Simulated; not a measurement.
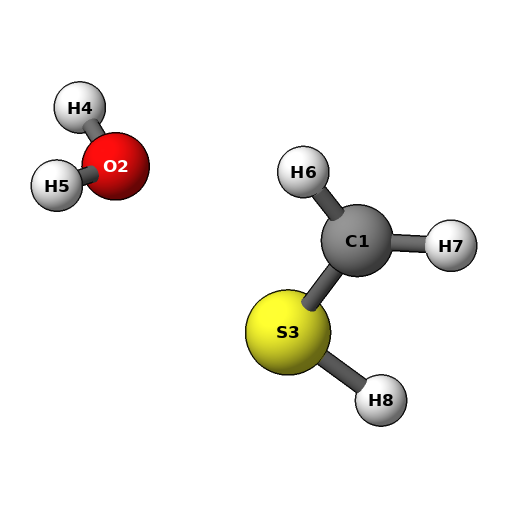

The questions are on Mulliken charges. State: charge +1, singlet. The computed structure is the end point of a PBE0-D4/def2-TZVP optimisation. No frequency run is at hand to confirm it as a minimum. Properties computed with RKS PBE0-D4/def2-TZVP.

Q: Which atom carries the highest charge (most positive or least negative)?

A: H4, H5 (0.37 e).

Q: And the lowest?

A: O2 (−0.70 e).

List the Mulliken charges.

```csv
atom,value (e)
C1,−0.08
O2,−0.70
S3,0.31
H4,0.37
H5,0.37
H6,0.26
H7,0.24
H8,0.23
```

Mulliken values depend strongly on the basis set and can even reverse the polarity of a bond.

The PBE0-D4/def2-TZVP run behind this (8 atoms in its input) took 2 min (wall time) on 2 threads of Arm Neoverse N1. The host was shared, and the program was a development build.
